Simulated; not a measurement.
**SiNH7ClF: molecular dynamics (part 5 of 5)**

SiNH7ClF; RKS B3LYP-D4/def2-mTZVP. It belongs to a series of runs on one base structure; here: dynamics from the highest image of the converged band.

Geometry of the input (Å):
```
Si -1.2016  0.6335  -0.3666
Cl 0.9978  -1.8555  -1.4672
H  -1.0344  0.9343  -1.7967
H  -1.9757  1.7013  0.3047
H  -1.7839  -0.6861  -0.0968
H  0.7168  -0.3356  0.9465
N  0.4477  0.7058  0.4230
H  1.0700  -1.8604  -0.0278
F  1.0229  -1.4989  1.2515
H  0.5507  1.4589  1.1001
H  1.1895  0.8027  -0.2706
```

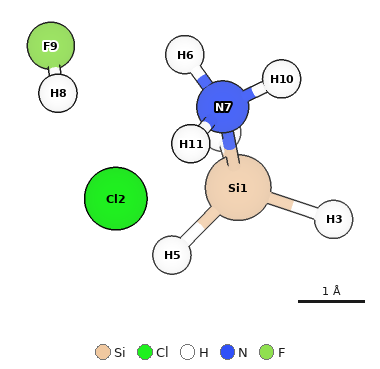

Fig. 1: The geometry at step 168 of the log (ball-and-stick view, seen at a tilt; atoms are numbered from 1 in the order of the input).

Trajectory as extended XYZ, continued
```
11
Properties=species:S:1:pos:R:3:forces:R:3 step=135 time_fs=67.5 energy=-24725.73182 temperature=370.2
Si   -1.3038    0.7450   -0.3286   -0.6338   0.8011  -1.0737
Cl    1.0586   -1.8211   -1.4498    0.1080   0.2022   0.2538
H    -1.3496    1.8767   -1.3421    0.0060  -0.5221   0.5342
H    -2.1543    1.0336    0.8231    0.1101   0.1649   0.3700
H    -1.6636   -0.5334   -0.9227    0.0896  -0.2080  -0.0366
H     0.6343    0.0774    0.9258    0.2317  -0.1827   0.4874
N     0.4571    0.6912    0.1242    0.0076  -1.1647  -0.6051
H     1.1371   -2.0195    0.4107   -0.1578   0.6210   1.3884
F     1.0678   -1.7208    1.4202    0.0321  -0.3302  -1.6399
H     0.9477    1.5606    0.2085    0.3015   0.6425   0.1940
H     0.9125    0.0883   -0.6453   -0.0948  -0.0241   0.1275
11
Properties=species:S:1:pos:R:3:forces:R:3 step=138 time_fs=69.0 energy=-24725.74302 temperature=380.1
Si   -1.3087    0.7502   -0.3271   -0.1581   0.4836  -1.4612
Cl    1.0600   -1.8160   -1.4498    0.1393   0.2074   0.2325
H    -1.3697    1.8847   -1.3440    0.0373  -0.5530   0.6157
H    -2.1275    1.0120    0.8260   -0.1615   0.2876   0.7204
H    -1.6630   -0.5308   -0.9231    0.0455  -0.1685  -0.0496
H     0.6456    0.0642    0.9306    0.1084   0.3228   0.1886
N     0.4634    0.6771    0.1127   -0.4117  -2.1977  -0.4173
H     1.1400   -1.9977    0.4365   -0.1326   0.3609   1.0305
F     1.0671   -1.7242    1.4269    0.0236  -0.1606  -1.2455
H     0.9181    1.5509    0.1595    0.8356   1.2301   0.3340
H     0.9350    0.0361   -0.6348   -0.3258   0.1876   0.0518
11
Properties=species:S:1:pos:R:3:forces:R:3 step=141 time_fs=70.5 energy=-24725.78131 temperature=412.1
Si   -1.3137    0.7558   -0.3268    0.1150  -0.0014  -1.4086
Cl    1.0615   -1.8108   -1.4496    0.1587   0.2145   0.1669
H    -1.3889    1.8811   -1.3330    0.0553  -0.3849   0.5114
H    -2.1039    0.9966    0.8439   -0.2492   0.3296   0.7984
H    -1.6614   -0.5318   -0.9246    0.0029  -0.0739  -0.0289
H     0.6592    0.0578    0.9396   -0.0327   0.7438  -0.1163
N     0.4691    0.6598    0.1007   -0.1269  -1.5342  -0.0195
H     1.1401   -1.9684    0.4833   -0.0285  -0.1176  -0.1005
F     1.0663   -1.7278    1.4321   -0.0478   0.1901  -0.0211
H     0.9051    1.5650    0.1176    0.5802   0.3359   0.3452
H     0.9506   -0.0121   -0.6233   -0.4271   0.2981  -0.1270
11
Properties=species:S:1:pos:R:3:forces:R:3 step=144 time_fs=72.0 energy=-24725.74679 temperature=383.1
Si   -1.3187    0.7614   -0.3275    0.1593  -0.5745  -0.8292
Cl    1.0631   -1.8054   -1.4493    0.1715   0.1902   0.0972
H    -1.4070    1.8695   -1.3112    0.0566  -0.0385   0.2372
H    -2.0853    0.9881    0.8785   -0.1174   0.2875   0.5201
H    -1.6597   -0.5343   -0.9267   -0.0375   0.0404   0.0093
H     0.6722    0.0668    0.9465   -0.1252   0.8537  -0.1885
N     0.4747    0.6402    0.0885    0.2383  -0.0590   0.1778
H     1.1398   -1.9418    0.5268    0.1228  -0.6299  -1.7324
F     1.0655   -1.7311    1.4374   -0.1680   0.5901   1.6954
H     0.9042    1.5857    0.0830    0.1154  -0.9746   0.3342
H     0.9573   -0.0542   -0.6147   -0.4159   0.3144  -0.3211
11
Properties=species:S:1:pos:R:3:forces:R:3 step=147 time_fs=73.5 energy=-24725.72812 temperature=367.4
Si   -1.3236    0.7665   -0.3289    0.1029  -1.1433   0.0769
Cl    1.0648   -1.8000   -1.4490    0.1865   0.1118   0.0548
H    -1.4239    1.8573   -1.2845    0.0418   0.4024  -0.1320
H    -2.0691    0.9857    0.9239    0.1148   0.2018   0.0315
H    -1.6589   -0.5360   -0.9285   -0.0774   0.1338   0.0420
H     0.6827    0.0937    0.9497   -0.1357   0.6080   0.0103
N     0.4806    0.6205    0.0767    0.2029   1.0359   0.0762
H     1.1418   -1.9280    0.5355    0.1418  -0.6906  -1.9082
F     1.0646   -1.7339    1.4445   -0.1746   0.5995   1.8913
H     0.9064    1.5867    0.0556   -0.0591  -1.5421   0.2797
H     0.9551   -0.0895   -0.6127   -0.3440   0.2829  -0.4223
11
Properties=species:S:1:pos:R:3:forces:R:3 step=150 time_fs=75.0 energy=-24725.77490 temperature=406.6
Si   -1.3284    0.7708   -0.3302    0.0819  -1.5263   0.9237
Cl    1.0666   -1.7944   -1.4486    0.2071  -0.0166   0.0420
H    -1.4399    1.8536   -1.2605    0.0238   0.7479  -0.4290
H    -2.0505    0.9876    0.9700    0.3023   0.1156  -0.4384
H    -1.6597   -0.5349   -0.9295   -0.1189   0.1763   0.0510
H     0.6903    0.1333    0.9533   -0.0956   0.1463   0.3018
N     0.4867    0.6023    0.0649   -0.2418   1.2966  -0.1461
H     1.1466   -1.9283    0.5064   -0.0166  -0.3159  -0.2869
F     1.0634   -1.7359    1.4536   -0.0225   0.2335   0.2205
H     0.9079    1.5561    0.0341    0.1357  -1.0943   0.1315
H     0.9455   -0.1187   -0.6197   -0.2553   0.2367  -0.3701
11
Properties=species:S:1:pos:R:3:forces:R:3 step=153 time_fs=76.5 energy=-24725.74886 temperature=384.5
Si   -1.3331    0.7739   -0.3308    0.1500  -1.5086   1.3729
Cl    1.0686   -1.7889   -1.4482    0.2270  -0.1661   0.0358
H    -1.4554    1.8654   -1.2453    0.0249   0.7810  -0.4727
H    -2.0255    0.9921    1.0070    0.3729   0.0513  -0.7377
H    -1.6631   -0.5301   -0.9295   -0.1620   0.1565   0.0304
H     0.6958    0.1761    0.9630   -0.0928  -0.2736   0.3333
N     0.4925    0.5860    0.0529   -0.9446   0.6431  -0.1134
H     1.1511   -1.9355    0.4703   -0.1628   0.0193   1.0813
F     1.0622   -1.7377    1.4630    0.1120  -0.0687  -1.2233
H     0.9128    1.5034    0.0152    0.6379   0.2008  -0.1135
H     0.9304   -0.1429   -0.6344   -0.1625   0.1649  -0.1932
11
Properties=species:S:1:pos:R:3:forces:R:3 step=156 time_fs=78.0 energy=-24725.68713 temperature=332.4
Si   -1.3377    0.7758   -0.3304    0.3117  -1.0639   1.3267
Cl    1.0706   -1.7835   -1.4477    0.2374  -0.3096  -0.0109
H    -1.4703    1.8935   -1.2398    0.0542   0.4617  -0.2446
H    -1.9927    0.9977    1.0284    0.3169   0.0167  -0.8057
H    -1.6699   -0.5221   -0.9288   -0.2046   0.0852  -0.0129
H     0.6991    0.2134    0.9792   -0.1605  -0.4999  -0.0475
N     0.4968    0.5707    0.0408   -1.4788  -0.0128   0.3167
H     1.1523   -1.9426    0.4562   -0.2179   0.1766   1.5974
F     1.0611   -1.7395    1.4711    0.1643  -0.2064  -1.7744
H     0.9313    1.4548   -0.0061    1.0389   1.3069  -0.3610
H     0.9118   -0.1636   -0.6532   -0.0617   0.0455   0.0161
11
Properties=species:S:1:pos:R:3:forces:R:3 step=159 time_fs=79.5 energy=-24725.70631 temperature=348.3
Si   -1.3420    0.7770   -0.3289    0.5584  -0.4238   0.9098
Cl    1.0729   -1.7783   -1.4473    0.2353  -0.4294  -0.1209
H    -1.4840    1.9313   -1.2395    0.0962  -0.0240   0.0917
H    -1.9533    1.0038    1.0329    0.1498   0.0151  -0.6277
H    -1.6812   -0.5122   -0.9284   -0.2407  -0.0044  -0.0611
H     0.6990    0.2401    0.9941   -0.2241  -0.5650  -0.5464
N     0.4989    0.5555    0.0292   -1.2544   0.7066   0.7546
H     1.1488   -1.9462    0.4754   -0.1849   0.1657   1.4150
F     1.0603   -1.7416    1.4772    0.1429  -0.2090  -1.5532
H     0.9709    1.4317   -0.0349    0.6809   0.8805  -0.4356
H     0.8919   -0.1834   -0.6717    0.0407  -0.1122   0.1739
11
Properties=species:S:1:pos:R:3:forces:R:3 step=162 time_fs=81.0 energy=-24725.72932 temperature=367.2
Si   -1.3460    0.7778   -0.3268    0.8612   0.1243   0.2999
Cl    1.0752   -1.7733   -1.4470    0.2258  -0.5233  -0.2698
H    -1.4956    1.9687   -1.2372    0.1304  -0.4517   0.3605
H    -1.9108    1.0102    1.0243   -0.0965   0.0455  -0.2270
H    -1.6976   -0.5023   -0.9293   -0.2592  -0.0671  -0.0904
H     0.6943    0.2549    0.9978   -0.2048  -0.5561  -0.7634
N     0.4991    0.5415    0.0187   -0.5482   2.1590   0.7660
H     1.1416   -1.9465    0.5237   -0.0576  -0.0634   0.3447
F     1.0595   -1.7439    1.4815    0.0358  -0.0196  -0.3934
H     1.0243    1.4261   -0.0727   -0.2033  -0.3986  -0.2887
H     0.8728   -0.2056   -0.6866    0.1162  -0.2489   0.2615
11
Properties=species:S:1:pos:R:3:forces:R:3 step=165 time_fs=82.5 energy=-24725.64946 temperature=299.5
Si   -1.3492    0.7787   -0.3245    1.1610   0.4176  -0.3182
Cl    1.0777   -1.7687   -1.4468    0.2226  -0.6190  -0.4032
H    -1.5045    1.9966   -1.2275    0.1462  -0.6968   0.4778
H    -1.8704    1.0176    1.0109   -0.3598   0.0923   0.2858
H    -1.7196   -0.4939   -0.9321   -0.2490  -0.0685  -0.0824
H     0.6852    0.2576    0.9858   -0.0892  -0.5412  -0.5197
N     0.4984    0.5308    0.0093   -0.0932   2.9830   0.2728
H     1.1332   -1.9486    0.5778    0.1338  -0.5064  -1.5767
F     1.0588   -1.7462    1.4856   -0.1384   0.3873   1.6046
H     1.0737    1.4128   -0.1166   -0.8612  -1.1669  -0.0550
H     0.8562   -0.2330   -0.6960    0.1272  -0.2815   0.3140
11
Properties=species:S:1:pos:R:3:forces:R:3 step=168 time_fs=84.0 energy=-24725.61511 temperature=270.7
Si   -1.3516    0.7799   -0.3223    1.3707   0.4416  -0.6901
Cl    1.0804   -1.7644   -1.4469    0.2385  -0.7542  -0.4791
H    -1.5102    2.0099   -1.2078    0.1397  -0.7187   0.4271
H    -1.8376    1.0270    1.0035   -0.5446   0.1161   0.6775
H    -1.7469   -0.4867   -0.9366   -0.2072  -0.0056  -0.0353
H     0.6744    0.2486    0.9631    0.0755  -0.5341   0.0348
N     0.4975    0.5246    0.0003   -0.1764   2.7958  -0.4439
H     1.1275   -1.9611    0.6000    0.1985  -0.6790  -2.2460
F     1.0580   -1.7481    1.4913   -0.1980   0.5558   2.2842
H     1.1054    1.3759   -0.1618   -0.9570  -1.0525   0.1167
H     0.8421   -0.2661   -0.6986    0.0603  -0.1653   0.3543
11
Properties=species:S:1:pos:R:3:forces:R:3 step=171 time_fs=85.5 energy=-24725.70170 temperature=343.3
Si   -1.3529    0.7814   -0.3207    1.4212   0.2661  -0.5741
Cl    1.0832   -1.7606   -1.4472    0.2727  -0.9360  -0.4910
H    -1.5130    2.0081   -1.1791    0.1083  -0.5118   0.2188
H    -1.8162    1.0388    1.0101   -0.5736   0.0727   0.7105
H    -1.7786   -0.4797   -0.9418   -0.1396   0.0904   0.0347
H     0.6651    0.2283    0.9409    0.2001  -0.4461   0.4193
N     0.4963    0.5226   -0.0093   -0.8324   1.6125  -0.7610
H     1.1257   -1.9872    0.5781    0.0653  -0.2206  -0.5221
F     1.0569   -1.7494    1.4994   -0.0709   0.1297   0.4995
H     1.1177    1.3176   -0.2048   -0.3963  -0.1194   0.1091
H     0.8293   -0.3027   -0.6936   -0.0548   0.0624   0.3563
11
Properties=species:S:1:pos:R:3:forces:R:3 step=174 time_fs=87.0 energy=-24725.68005 temperature=325.3
Si   -1.3531    0.7831   -0.3195    1.3193  -0.0250   0.0264
Cl    1.0861   -1.7574   -1.4479    0.3112  -1.1273  -0.4603
H    -1.5135    1.9955   -1.1458    0.0534  -0.1068  -0.1093
H    -1.8070    1.0520    1.0314   -0.4564  -0.0401   0.3693
H    -1.8132   -0.4707   -0.9463   -0.0587   0.1741   0.1029
H     0.6599    0.1987    0.9268    0.2284  -0.1643   0.2680
N     0.4938    0.5231   -0.0200   -1.7671  -0.0780  -0.2787
H     1.1254   -2.0180    0.5446   -0.0572   0.3019   1.1278
F     1.0558   -1.7505    1.5082    0.0426  -0.3426  -1.2462
H     1.1221    1.2573   -0.2457    0.5482   1.1085  -0.0753
H     0.8153   -0.3379   -0.6811   -0.1638   0.2997   0.2754
11
Properties=species:S:1:pos:R:3:forces:R:3 step=176 time_fs=88.0 energy=-24725.62403 temperature=278.0
Si   -1.3527    0.7843   -0.3187    1.1947  -0.2310   0.5548
Cl    1.0882   -1.7556   -1.4485    0.3310  -1.2308  -0.4395
H    -1.5131    1.9854   -1.1245    0.0107   0.2179  -0.3500
H    -1.8065    1.0605    1.0505   -0.3373  -0.1305   0.0401
H    -1.8372   -0.4627   -0.9481   -0.0050   0.2045   0.1363
H     0.6592    0.1766    0.9208    0.2082   0.1080  -0.0214
N     0.4907    0.5235   -0.0274   -2.0361  -0.7852   0.2121
H     1.1246   -2.0356    0.5335   -0.0888   0.4966   1.6212
F     1.0551   -1.7515    1.5133    0.0715  -0.5098  -1.7910
H     1.1301    1.2285   -0.2736    0.8592   1.4493  -0.1253
H     0.8041   -0.3581   -0.6693   -0.2082   0.4110   0.1629
11
Properties=species:S:1:pos:R:3:forces:R:3 step=179 time_fs=89.5 energy=-24725.59600 temperature=253.6
Si   -1.3513    0.7858   -0.3172    0.9522  -0.4193   1.2481
Cl    1.0915   -1.7535   -1.4496    0.3440  -1.3158  -0.4347
H    -1.5124    1.9749   -1.0995   -0.0386   0.6189  -0.6286
H    -1.8114    1.0707    1.0789   -0.1598  -0.2460  -0.4177
H    -1.8730   -0.4471   -0.9484    0.0655   0.1981   0.1575
H     0.6617    0.1463    0.9108    0.1607   0.4987  -0.3593
N     0.4835    0.5231   -0.0382   -1.3784  -0.5885   0.5514
H     1.1219   -2.0530    0.5459   -0.0721   0.5303   1.5916
F     1.0540   -1.7534    1.5193    0.0597  -0.5302  -1.7849
H     1.1563    1.2099   -0.3170    0.2771   0.7952   0.1663
H     0.7836   -0.3810   -0.6493   -0.2103   0.4587  -0.0899
11
Properties=species:S:1:pos:R:3:forces:R:3 step=182 time_fs=91.0 energy=-24725.59563 temperature=252.7
Si   -1.3491    0.7871   -0.3146    0.6569  -0.2805   1.5618
Cl    1.0950   -1.7523   -1.4510    0.3354  -1.3109  -0.4593
H    -1.5125    1.9771   -1.0876   -0.0387   0.6996  -0.6736
H    -1.8199    1.0756    1.0986   -0.0258  -0.3077  -0.6977
H    -1.9075   -0.4274   -0.9454    0.1178   0.1306   0.1405
H     0.6677    0.1264    0.8936    0.1227   0.7248  -0.3410
N     0.4742    0.5219   -0.0483   -0.2681   0.2524   0.4179
H     1.1178   -2.0596    0.5911    0.0187   0.1967   0.5905
F     1.0530   -1.7559    1.5234   -0.0177  -0.2173  -0.7438
H     1.1878    1.2078   -0.3567   -0.7645  -0.2385   0.6094
H     0.7588   -0.3942   -0.6313   -0.1367   0.3508  -0.4046
11
Properties=species:S:1:pos:R:3:forces:R:3 step=185 time_fs=92.5 energy=-24725.55330 temperature=216.8
Si   -1.3465    0.7882   -0.3109    0.3394   0.2073   1.4225
Cl    1.0986   -1.7519   -1.4526    0.3147  -1.2564  -0.4796
H    -1.5133    1.9939   -1.0898    0.0163   0.4058  -0.4635
H    -1.8290    1.0740    1.1037    0.0450  -0.3052  -0.7457
H    -1.9394   -0.4049   -0.9393    0.1518   0.0209   0.0903
H     0.6764    0.1217    0.8697    0.1136   0.7116   0.0176
N     0.4644    0.5210   -0.0576    0.3142   0.7923   0.1603
H     1.1142   -2.0626    0.6472    0.1741  -0.5105  -1.3707
F     1.0520   -1.7586    1.5267   -0.1606   0.4672   1.2691
H     1.2037    1.2016   -0.3836   -1.2839  -0.6830   0.7779
H     0.7310   -0.4000   -0.6219   -0.0246   0.1502  -0.6781
11
Properties=species:S:1:pos:R:3:forces:R:3 step=188 time_fs=94.0 energy=-24725.55535 temperature=219.1
Si   -1.3436    0.7894   -0.3061    0.0564   0.8159   0.9546
Cl    1.1025   -1.7522   -1.4546    0.2955  -1.2104  -0.4658
H    -1.5138    2.0191   -1.1017    0.0934  -0.0655  -0.1331
H    -1.8372    1.0660    1.0931    0.0430  -0.2409  -0.5574
H    -1.9681   -0.3820   -0.9314    0.1747  -0.0990   0.0205
H     0.6876    0.1320    0.8462    0.1168   0.4895   0.4757
N     0.4550    0.5213   -0.0668    0.1420   0.7029   0.0313
H     1.1143   -2.0761    0.6755    0.2481  -0.8591  -2.2861
F     1.0509   -1.7608    1.5313   -0.2316   0.8320   2.1902
H     1.1932    1.1819   -0.3945   -1.0144  -0.3577   0.5420
H     0.7027   -0.4025   -0.6269    0.0760  -0.0077  -0.7719
11
Properties=species:S:1:pos:R:3:forces:R:3 step=191 time_fs=95.5 energy=-24725.63605 temperature=286.7
Si   -1.3407    0.7913   -0.3006   -0.1506   1.2784   0.3229
Cl    1.1066   -1.7533   -1.4568    0.2840  -1.1989  -0.4189
H    -1.5122    2.0430   -1.1166    0.1533  -0.4735   0.1623
H    -1.8447    1.0528    1.0708   -0.0349  -0.1256  -0.1608
H    -1.9931   -0.3611   -0.9230    0.1987  -0.1939  -0.0491
H     0.7012    0.1527    0.8326    0.0595   0.2136   0.6530
N     0.4458    0.5226   -0.0758   -0.6398  -0.1239   0.3134
H     1.1193   -2.1062    0.6591    0.1134  -0.1705  -0.6540
F     1.0494   -1.7621    1.5382   -0.1041   0.2082   0.5061
H     1.1621    1.1556   -0.3943   -0.0302   0.6162  -0.0546
H     0.6760   -0.4050   -0.6481    0.1505  -0.0302  -0.6203
11
Properties=species:S:1:pos:R:3:forces:R:3 step=194 time_fs=97.0 energy=-24725.59601 temperature=253.5
Si   -1.3378    0.7941   -0.2949   -0.3035   1.4623  -0.3174
Cl    1.1108   -1.7551   -1.4593    0.2749  -1.1989  -0.3631
H    -1.5074    2.0570   -1.1282    0.1762  -0.6886   0.3401
H    -1.8529    1.0370    1.0452   -0.1659   0.0142   0.3430
H    -2.0137   -0.3444   -0.9157    0.2331  -0.2376  -0.0984
H     0.7159    0.1782    0.8322   -0.1005   0.0319   0.3582
N     0.4356    0.5237   -0.0843   -1.2032  -1.0329   0.8669
H     1.1267   -2.1398    0.6285   -0.0564   0.6554   1.0632
F     1.0479   -1.7633    1.5457    0.0548  -0.5361  -1.2831
H     1.1303    1.1425   -0.3953    0.8665   1.4883  -0.6082
H     0.6525   -0.4079   -0.6824    0.2239   0.0419  -0.3012
11
Properties=species:S:1:pos:R:3:forces:R:3 step=197 time_fs=98.5 energy=-24725.56818 temperature=230.0
Si   -1.3352    0.7980   -0.2893   -0.4908   1.3693  -0.7555
Cl    1.1153   -1.7577   -1.4620    0.2580  -1.1611  -0.3377
H    -1.4989    2.0565   -1.1327    0.1592  -0.6765   0.3766
H    -1.8648    1.0215    1.0268   -0.2769   0.1324   0.7418
H    -2.0293   -0.3326   -0.9104    0.2777  -0.2241  -0.1155
H     0.7284    0.2046    0.8392   -0.2812  -0.0573  -0.1596
N     0.4237    0.5234   -0.0915   -0.4259  -0.7937   0.9786
H     1.1330   -2.1602    0.6190   -0.1410   1.0062   1.6625
F     1.0464   -1.7649    1.5519    0.1327  -0.8374  -1.9132
H     1.1148    1.1593   -0.4082    0.4759   1.1418  -0.5134
H     0.6339   -0.4100   -0.7231    0.3121   0.1004   0.0353
11
Properties=species:S:1:pos:R:3:forces:R:3 step=200 time_fs=100.0 energy=-24725.61632 temperature=270.6
Si   -1.3330    0.8030   -0.2844   -0.7935   1.0544  -0.7708
Cl    1.1198   -1.7609   -1.4650    0.2268  -1.0540  -0.3545
H    -1.4870    2.0419   -1.1293    0.1075  -0.4422   0.2700
H    -1.8823    1.0087    1.0239   -0.2700   0.1885   0.8078
H    -2.0389   -0.3257   -0.9075    0.3228  -0.1684  -0.1008
H     0.7350    0.2297    0.8431   -0.3585  -0.1302  -0.5003
N     0.4113    0.5219   -0.0973    1.0013   0.3064   0.5583
H     1.1365   -2.1597    0.6436   -0.1165   0.8136   1.2128
F     1.0450   -1.7675    1.5559    0.1084  -0.6517  -1.4285
H     1.1085    1.1994   -0.4314   -0.6279   0.0051   0.0227
H     0.6220   -0.4100   -0.7632    0.3995   0.0786   0.2832
```

Results in brief

| quantity | value |
| --- | --- |
| outcome | finished |
| mean temperature over the second half | 309 K |
| trajectory | 200 steps, 100 fs |
| ensemble | nve |
| temperature in the input | 300.0 K |
| time step | 0.5 fs |
| potential energy (last step) | −24725.6166 eV |
| mean-field energy (last step) | −24725.3087 eV |
| largest force (length of the vector) (last step) | 1.574 eV/Å |
| hardware | 2 threads of Arm Neoverse V1, 24 GiB of memory available, shared host |
| wall time | 8.5 min (CPU time 17 min) |
| peak memory | 0.21 GiB |

Remarks

So short a trajectory is not equilibrated.
